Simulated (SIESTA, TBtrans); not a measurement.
# 15 atomic layers of Si(001) between NiSi2(001) leads (relaxed at zero bias, lead layers held): electron transport

A study of how the conductance of 15 atomic layers of Si(001) between NiSi2(001) leads (relaxed at zero bias, lead layers held) changes with the level of theory. The current runs along the third cell vector; the first and last atoms are layers of the leads.

Method: PBE, numerical atomic orbitals (DZP), PseudoDojo norm-conserving files converted to PSML; other levels are named step by step, in the first sound run; inputs show where later runs differ, in SIESTA 5.4.2 and TBtrans 5.4.2.

### 1. Starting point

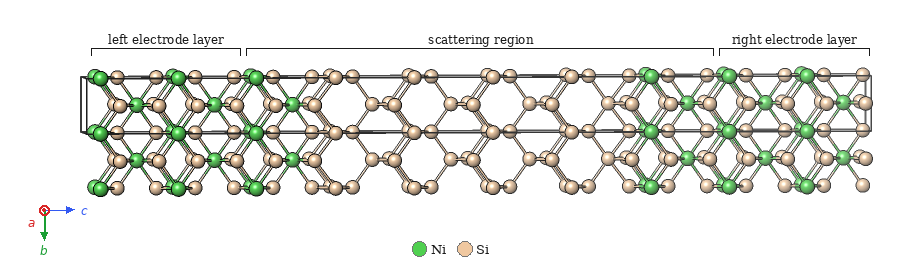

The starting structure, seen from the side, with the c axis across the page (nickel green, silicon light orange). 1×2×1 cells are drawn. Some periodic images of atoms are drawn too.

The cell holds 53 atoms: 12 Ni and 41 Si. Its edges and angles: a = 3.847 Å, b = 3.847 Å, c = 54.799 Å, α = 90.0°, β = 90.0°, γ = 90.0°. Regions: left electrode layer, 12 atoms (4 Ni and 8 Si); scattering region, 29 atoms (4 Ni and 25 Si); right electrode layer, 12 atoms (4 Ni and 8 Si). The structure's axis is c.

### 2. Relaxation with the leads held

Contact distances set the coupling to the leads, so they are relaxed before any transport step; the lead layers are held so that they stay copies of the electrode cell.

Contents of RELAX.fdf:

```
SystemLabel RELAX
NumberOfAtoms 53
NumberOfSpecies 2
%block ChemicalSpeciesLabel
  1 28 Ni
  2 14 Si
%endblock ChemicalSpeciesLabel
LatticeConstant 1.0 Ang
%block LatticeVectors
  3.846661 0.000000 0.000000
  0.000000 3.846661 0.000000
  0.000000 0.000000 54.799500
%endblock LatticeVectors
AtomicCoordinatesFormat Ang
%block AtomicCoordinatesAndAtomicSpecies
  0.000000 0.000000 0.680000 1
  1.923330 0.000000 2.040000 2
  0.000000 1.923330 2.040000 2
  1.923330 1.923330 3.400000 1
  1.923330 0.000000 4.760000 2
  0.000000 1.923330 4.760000 2
  0.000000 0.000000 6.120000 1
  1.923330 0.000000 7.480000 2
  0.000000 1.923330 7.480000 2
  1.923330 1.923330 8.840000 1
  1.923330 0.000000 10.200000 2
  0.000000 1.923330 10.200000 2
  0.000000 0.000000 11.560000 1
  1.923330 0.000000 12.920000 2
  0.000000 1.923330 12.920000 2
  1.923330 1.923330 14.280000 1
  1.923330 0.000000 15.640000 2
  0.000000 1.923330 15.640000 2
  0.000000 0.000000 17.100000 2
  1.923330 0.000000 18.474250 2
  1.923330 1.923330 19.848500 2
  0.000000 1.923330 21.222750 2
  0.000000 0.000000 22.597000 2
  1.923330 0.000000 23.971250 2
  1.923330 1.923330 25.345500 2
  0.000000 1.923330 26.719750 2
  0.000000 0.000000 28.094000 2
  1.923330 0.000000 29.468250 2
  1.923330 1.923330 30.842500 2
  0.000000 1.923330 32.216750 2
  0.000000 0.000000 33.591000 2
  1.923330 0.000000 34.965250 2
  1.923330 1.923330 36.339500 2
  1.923330 0.000000 37.799500 2
  0.000000 1.923330 37.799500 2
  0.000000 0.000000 39.159500 1
  1.923330 0.000000 40.519500 2
  0.000000 1.923330 40.519500 2
  1.923330 1.923330 41.879500 1
  1.923330 0.000000 43.239500 2
  0.000000 1.923330 43.239500 2
  0.000000 0.000000 44.599500 1
  1.923330 0.000000 45.959500 2
  0.000000 1.923330 45.959500 2
  1.923330 1.923330 47.319500 1
  1.923330 0.000000 48.679500 2
  0.000000 1.923330 48.679500 2
  0.000000 0.000000 50.039500 1
  1.923330 0.000000 51.399500 2
  0.000000 1.923330 51.399500 2
  1.923330 1.923330 52.759500 1
  1.923330 0.000000 54.119500 2
  0.000000 1.923330 54.119500 2
%endblock AtomicCoordinatesAndAtomicSpecies
XC.Functional GGA
XC.Authors PBE
PAO.BasisSize DZP
PAO.EnergyShift 0.01 Ry
PAO.SplitNorm 0.15
Mesh.Cutoff 200 Ry
ElectronicTemperature 1200 K
Spin non-polarized
MaxSCFIterations 100
SCF.MustConverge false
SCF.DM.Tolerance 0.001
SCF.H.Tolerance 0.01 eV
SCF.Mixer.Method Pulay
SCF.Mixer.Weight 0.1
SCF.Mixer.History 8
WriteMullikenPop 1
%block kgrid.MonkhorstPack
  3 0 0 0.0
  0 3 0 0.0
  0 0 1 0.0
%endblock kgrid.MonkhorstPack
MD.TypeOfRun Broyden
MD.Steps 14
MD.MaxForceTol 0.1 eV/Ang
MD.MaxDispl 0.15 Ang
Geometry.Must.Converge false
WriteForces true
WriteMDXmol true
%block Geometry.Constraints
  atom [1 -- 12]
  atom [42 -- 53]
%endblock Geometry.Constraints
```

Started as:

```
$ OMP_NUM_THREADS=1 mpirun -n 4 siesta RELAX.fdf > relax.out
```

The log of the run:

```text
[set-up: chosen lines alone; mixer, timer, moment and ruler lines and repeats of a warning are left out throughout]
                           *  WELCOME TO SIESTA  *
reinit: Reading from file RELAX.fdf
reinit: System Label: RELAX
Semicore shell(s) with  8 electrons included in the valence for Ni
%block PAO.Basis                 # Define Basis set
# WARNING: This information might be incomplete!
Ni                    5                    # Species label, number of l-shells
 n=3   0   1                         # n, l, Nzeta
   2.208
   1.000
 n=4   0   2                         # n, l, Nzeta
   6.167      4.453
   1.000      1.000
 n=3   1   1                         # n, l, Nzeta
   2.442
   1.000
 n=4   1   1                         # n, l, Nzeta
   6.167
   1.000
 n=3   2   2                         # n, l, Nzeta
   3.774      2.322
   1.000      1.000
Si                    2                    # Species label, number of l-shells
 n=3   0   2                         # n, l, Nzeta
   5.392      3.847
   1.000      1.000
 n=3   1   2 P   1                   # n, l, Nzeta, Polarization, NzetaPol
   6.844      4.952
   1.000      1.000
%endblock PAO.Basis
siesta: System type = bulk
initatomlists: Number of atoms, orbitals, and projectors:     53   761   954
redata: Spin configuration                          = none
redata: Mesh Cutoff                                 =   200.0000 Ry
redata: Max. number of SCF Iter                     =      100
Total number of electrons:   380.000000
siesta: k-grid: Number of k-points = 5
  [ 1 -- 12 ]
  [ 42 -- 53 ]
                        Begin Broyden opt. move =      0
Attempting to read DM from file... Failed...
InitMesh: MESH = 36 x 36 x 480 = 622080
InitMesh: Mesh cutoff (required, used) =   200.000   212.047 Ry
[...]
iscf     Eharris(eV)        E_KS(eV)     FreeEng(eV)     dDmax    Ef(eV) dHmax(eV)
   scf:    1   -55324.871211   -58160.698850   -58161.404425  1.717791 -2.994599253.951389
   scf:    2  1008450.746017   286464.588290   286464.113181  4.233929-11.415647**********
   scf:    3   -27635.511815   -47329.224996   -47330.281232  4.672064 -4.190434603.389251
   scf:    4   -59845.033496   -59443.837647   -59444.327592  1.269865 -3.921226 26.295658
   scf:    5   -59445.631988   -59480.988470   -59481.426126  0.122849 -3.923434 18.904951
   scf:    6   -59492.140907   -59496.302120   -59496.679250  0.056615 -3.939232  5.639356
   scf:    7   -59489.239412   -59494.834407   -59495.216490  0.025590 -3.939451 15.703546
   scf:    8   -59496.410093   -59497.163009   -59497.542342  0.007808 -3.939274  6.124954
   scf:    9   -59498.004127   -59497.666100   -59498.043599  0.010977 -3.936016  4.262412
   scf:   10   -59498.097149   -59497.900194   -59498.278005  0.012234 -3.928730  2.872543
   scf:   11   -59498.170164   -59498.147716   -59498.529213  0.027521 -3.912436  1.515132
   scf:   12   -59498.149628   -59498.179094   -59498.558695  0.003103 -3.911256  1.081478
[... 39 or more further cycles, with the geometry moves between them ...]
   scf:    1   -59492.764886   -59496.586791   -59496.967424  0.013278 -3.914311 11.531180
   scf:    2   524175.677722   134885.081131   134884.330398  3.079473 -4.874268**********
   scf:    3   -60315.019669   -59497.727338   -59498.106307  3.071623 -3.883659  5.494347
   scf:    4   -59495.510528   -59497.658124   -59498.033416  0.012929 -3.908800  7.602815
   scf:    5   -59497.807450   -59498.201355   -59498.575232  0.004527 -3.910620  4.582290
   scf:    6   -59498.405355   -59498.371375   -59498.743367  0.003988 -3.907553  2.545787
   scf:    7   -59498.433446   -59498.404990   -59498.776200  0.000840 -3.908430  2.187461
   scf:    8   -59498.433081   -59498.419633   -59498.790441  0.000285 -3.909255  1.939805
   scf:    9   -59498.469998   -59498.447505   -59498.817366  0.000474 -3.910972  1.285382
   scf:   10   -59498.472195   -59498.461271   -59498.830405  0.000307 -3.912536  0.823497
   scf:   11   -59498.473128   -59498.471440   -59498.839394  0.000551 -3.915260  0.019362
   scf:   12   -59498.471499   -59498.471473   -59498.839402  0.000030 -3.915347  0.007146
SCF Convergence by DM+H criterion
max |DM_out - DM_in|         :     0.0000298137
max |H_out - H_in|      (eV) :     0.0071462872
SCF cycle converged after 12 iterations
[...]
siesta: E_KS(eV) =           -59498.4715
[...]
Max    0.081431    constrained
[...]
outcoor: Relaxed atomic coordinates (Ang):
[...]
siesta: Final energy (eV):
siesta:  Band Struct. =  -10094.400388
siesta:       Kinetic =   27555.383455
siesta:       Hartree =  235894.299703
siesta:         Edftu =       0.000000
siesta:       Eso     =       0.000000
siesta:    Ext. field =       0.000000
siesta:         Exch. =   -8171.359879
siesta:         Corr. =    -585.112895
siesta:     Bulk bias =       0.000000
siesta:   Exch.-corr. =   -8756.472773
siesta:  Ion-electron = -500336.618795
siesta:       Ion-ion =  186144.936938
siesta:       Ekinion =       0.000000
siesta: D3 dispersion =       0.000000
siesta:         Total =  -59498.471473
siesta:         Fermi =      -3.915347
[...]
WARNING: BASIS_ENTHALPY and BASIS_HARRIS_ENTHALPY files are deprecated. They will be removed in future releases.
[...]
Job completed
Job completed
```

It took 4.8 min on 4 MPI ranks of Arm Neoverse V2, shared host; peak memory 1.3 GiB.

The steps of the relaxation:

| step | energy less that of the first step (eV) |
| --- | --- |
| 1 | 0.0000 |
| 2 | -0.0646 |
| 3 | -0.1737 |

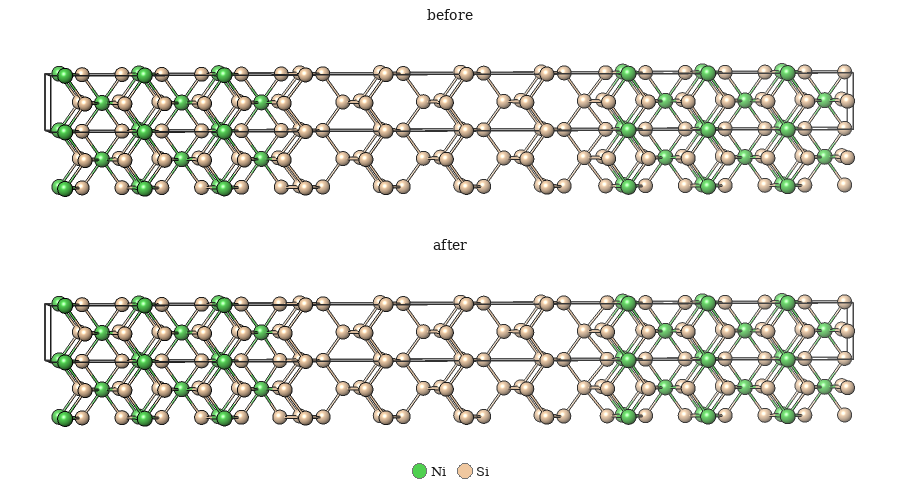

Before and after, at one scale.

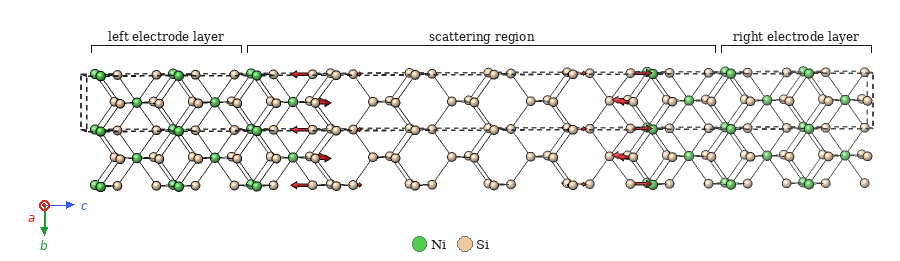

Displacements in the relaxation, exaggerated; the longest in the cell stands for 0.10 Å. 1×2×1 cells are drawn. Some periodic images of atoms are drawn too.

The atoms that moved most (Å):

| atom | dx | dy | dz | length |
| --- | --- | --- | --- | --- |
| Si34 | 0.000 | 0.000 | 0.103 | 0.103 |
| Si17 | 0.000 | 0.000 | -0.103 | 0.103 |
| Si18 | 0.000 | 0.000 | 0.069 | 0.069 |
| Si35 | 0.000 | 0.000 | -0.069 | 0.069 |
| Si20 | 0.000 | 0.000 | 0.029 | 0.029 |
| Si32 | 0.000 | 0.000 | -0.028 | 0.028 |
| Si21 | 0.000 | 0.000 | 0.012 | 0.012 |
| Si31 | 0.000 | 0.000 | -0.012 | 0.012 |

This step gave:

```
free energy                            : -59498.8394 eV
Fermi energy                           : -3.915 eV
orbitals                               : 761
largest force component on a free atom : 0.08143 eV/Å
geometry steps                         : 4
```

The path lists 3 of the run's 4 geometries; the energy of the last one is missing from the table. From the first geometry to the last the energy changes by -0.181 eV.

### 3. Bulk run of the lead

This step: PBE, numerical atomic orbitals (DZP), PseudoDojo norm-conserving files converted to PSML; periodic bulk run (SIESTA 5.4.2).

System of this step: principal layer of the lead. The cell holds 12 atoms: 4 Ni and 8 Si. Its edges and angles: a = 3.847 Å, b = 3.847 Å, c = 10.880 Å, α = 90.0°, β = 90.0°, γ = 90.0°. The structure's axis is c.

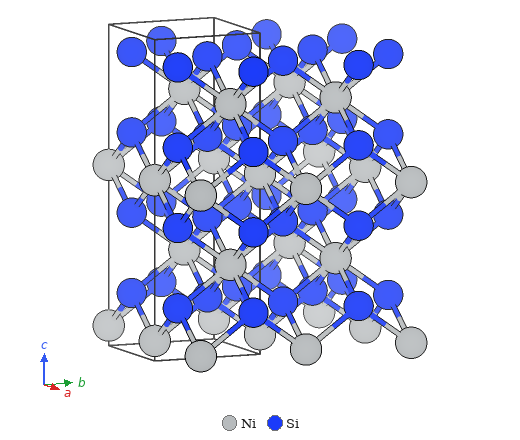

The cell of this step (nickel light grey, silicon blue). 2×2×1 cells are drawn. Some periodic images of atoms are drawn too.

The half-infinite leads enter through self-energies, which come from the Hamiltonian of one bulk principal layer. This run also gives the lead's Fermi level, to which the junction is matched.

Contents of ELEC.fdf:

```
SystemLabel ELEC
NumberOfAtoms 12
NumberOfSpecies 2
%block ChemicalSpeciesLabel
  1 28 Ni
  2 14 Si
%endblock ChemicalSpeciesLabel
LatticeConstant 1.0 Ang
%block LatticeVectors
  3.846661 0.000000 0.000000
  0.000000 3.846661 0.000000
  0.000000 0.000000 10.880000
%endblock LatticeVectors
AtomicCoordinatesFormat Ang
%block AtomicCoordinatesAndAtomicSpecies
  0.000000 0.000000 0.680000 1
  1.923330 0.000000 2.040000 2
  0.000000 1.923330 2.040000 2
  1.923330 1.923330 3.400000 1
  1.923330 0.000000 4.760000 2
  0.000000 1.923330 4.760000 2
  0.000000 0.000000 6.120000 1
  1.923330 0.000000 7.480000 2
  0.000000 1.923330 7.480000 2
  1.923330 1.923330 8.840000 1
  1.923330 0.000000 10.200000 2
  0.000000 1.923330 10.200000 2
%endblock AtomicCoordinatesAndAtomicSpecies
XC.Functional GGA
XC.Authors PBE
PAO.BasisSize DZP
PAO.EnergyShift 0.01 Ry
PAO.SplitNorm 0.15
Mesh.Cutoff 300 Ry
ElectronicTemperature 300 K
Spin non-polarized
MaxSCFIterations 200
SCF.MustConverge true
SCF.DM.Tolerance 0.0001
SCF.H.Tolerance 0.001 eV
SCF.Mixer.Method Pulay
SCF.Mixer.Weight 0.05
SCF.Mixer.History 10
WriteMullikenPop 1
%block kgrid.MonkhorstPack
  6 0 0 0.0
  0 6 0 0.0
  0 0 10 0.0
%endblock kgrid.MonkhorstPack
Diag.ParallelOverK true
TS.HS.Save true
TS.DE.Save true
```

Started as:

```
$ OMP_NUM_THREADS=1 mpirun -n 4 siesta ELEC.fdf > periodic.lead.out
```

The log of the run:

```text
[set-up: chosen lines alone; mixer, timer, moment and ruler lines and repeats of a warning are left out throughout]
                           *  WELCOME TO SIESTA  *
reinit: Reading from file ELEC.fdf
reinit: System Label: ELEC
Semicore shell(s) with  8 electrons included in the valence for Ni
%block PAO.Basis                 # Define Basis set
# WARNING: This information might be incomplete!
Ni                    5                    # Species label, number of l-shells
 n=3   0   1                         # n, l, Nzeta
   2.208
   1.000
 n=4   0   2                         # n, l, Nzeta
   6.167      4.453
   1.000      1.000
 n=3   1   1                         # n, l, Nzeta
   2.442
   1.000
 n=4   1   1                         # n, l, Nzeta
   6.167
   1.000
 n=3   2   2                         # n, l, Nzeta
   3.774      2.322
   1.000      1.000
Si                    2                    # Species label, number of l-shells
 n=3   0   2                         # n, l, Nzeta
   5.392      3.847
   1.000      1.000
 n=3   1   2 P   1                   # n, l, Nzeta, Polarization, NzetaPol
   6.844      4.952
   1.000      1.000
%endblock PAO.Basis
siesta: System type = bulk
initatomlists: Number of atoms, orbitals, and projectors:     12   180   216
redata: Spin configuration                          = none
redata: Mesh Cutoff                                 =   300.0000 Ry
redata: Max. number of SCF Iter                     =      200
Total number of electrons:   104.000000
siesta: k-grid: Number of k-points = 204
Attempting to read DM from file... Failed...
InitMesh: MESH = 48 x 48 x 120 = 276480
InitMesh: Mesh cutoff (required, used) =   300.000   336.207 Ry
[...]
iscf     Eharris(eV)        E_KS(eV)     FreeEng(eV)     dDmax    Ef(eV) dHmax(eV)
   scf:    1   -18777.183513   -19062.535487   -19062.541003  1.597905 -2.177075 38.068477
   scf:    2   -19205.392077   -19143.974505   -19143.979921  0.187295 -2.601278 21.899281
   scf:    3   -19191.070126   -19182.183376   -19182.193745  0.189200 -3.497025  2.023338
   scf:    4   -19178.293443   -19181.232548   -19181.239937  0.065159 -3.787341  3.479572
   scf:    5   -19182.729747   -19182.056577   -19182.064379  0.049859 -3.746356  2.400752
   scf:    6   -19182.173423   -19182.512414   -19182.521744  0.023427 -3.576687  0.840289
   scf:    7   -19182.588806   -19182.573654   -19182.582074  0.006071 -3.618702  0.049018
   scf:    8   -19182.571824   -19182.573442   -19182.581715  0.002244 -3.623916  0.091742
   scf:    9   -19182.574336   -19182.574044   -19182.582371  0.000520 -3.620293  0.026455
   scf:   10   -19182.573887   -19182.574038   -19182.582404  0.000353 -3.617942  0.018081
   scf:   11   -19182.574068   -19182.574054   -19182.582416  0.000074 -3.618247  0.013499
mix: Pulay -- inversion failed, > SVD [rank/size] 4 / 9
   scf:   12   -19182.574049   -19182.574051   -19182.582414  0.000011 -3.618196  0.014276
   scf:   13   -19182.574096   -19182.574080   -19182.582431  0.000100 -3.618898  0.000961
   scf:   14   -19182.574082   -19182.574081   -19182.582431  0.000007 -3.618950  0.000012
SCF Convergence by DM+H criterion
max |DM_out - DM_in|         :     0.0000073206
max |H_out - H_in|      (eV) :     0.0000118662
SCF cycle converged after 14 iterations
[...]
siesta: E_KS(eV) =           -19182.5741
[...]
Max    0.000005    constrained
[...]
siesta: Final energy (eV):
siesta:  Band Struct. =   -3127.168437
siesta:       Kinetic =    8947.798255
siesta:       Hartree =    7856.340555
siesta:         Edftu =       0.000000
siesta:       Eso     =       0.000000
siesta:    Ext. field =       0.000000
siesta:         Exch. =   -2513.966999
siesta:         Corr. =    -165.700561
siesta:     Bulk bias =       0.000000
siesta:   Exch.-corr. =   -2679.667560
siesta:  Ion-electron =  -25004.044324
siesta:       Ion-ion =   -8303.001007
siesta:       Ekinion =       0.000000
siesta: D3 dispersion =       0.000000
siesta:         Total =  -19182.574081
siesta:         Fermi =      -3.618950
[...]
WARNING: BASIS_ENTHALPY and BASIS_HARRIS_ENTHALPY files are deprecated. They will be removed in future releases.
[...]
Mulliken Atomic Populations:
Atom #   charge [q] valence [e]  Species
     1     0.341041   17.658959  Ni
     2    -0.170521    4.170521  Si
     3    -0.170521    4.170521  Si
     4     0.341041   17.658959  Ni
     5    -0.170521    4.170521  Si
     6    -0.170521    4.170521  Si
     7     0.341041   17.658959  Ni
     8    -0.170521    4.170521  Si
     9    -0.170521    4.170521  Si
    10     0.341041   17.658959  Ni
    11    -0.170521    4.170521  Si
    12    -0.170521    4.170521  Si
--------------------
 Total     0.000000
[...]
Job completed
Job completed
```

Run time: 36 s. Hardware: 4 MPI ranks; peak memory 0.95 GiB.

Numbers from this step:

| Item | Value |
| --- | --- |
| free energy | -19182.5824 eV |
| Fermi energy | -3.619 eV |
| orbitals | 180 |
| largest coupling past the next principal layer | 0 eV |

SIESTA lists orbital radii in bohr. The longest on the lead's atoms, 6.84 bohr, is 3.62 Å, so two such orbitals overlap up to 7.24 Å; the nearest atoms of layers two apart are 12.39 Å apart. The projectors of the pseudopotentials let the Hamiltonian reach a little farther than the overlap.

The open system couples each principal layer to its neighbours alone. The stored Hamiltonian has no element past the next layer.

[end of part 1 of 3]

[Logs are printed without paths, hosts, clocks, repeated set-up lines and the standing remarks that a program may print on its own settings, such as how far it seeks lower states.]

[Hosts, paths, dates, database ids (printed as entryN), source tags and the programs' standing remarks are cut or masked in the printed files.]

[The hand estimate by Mott's formula is printed only where it lies within 25 % of the full integral.]
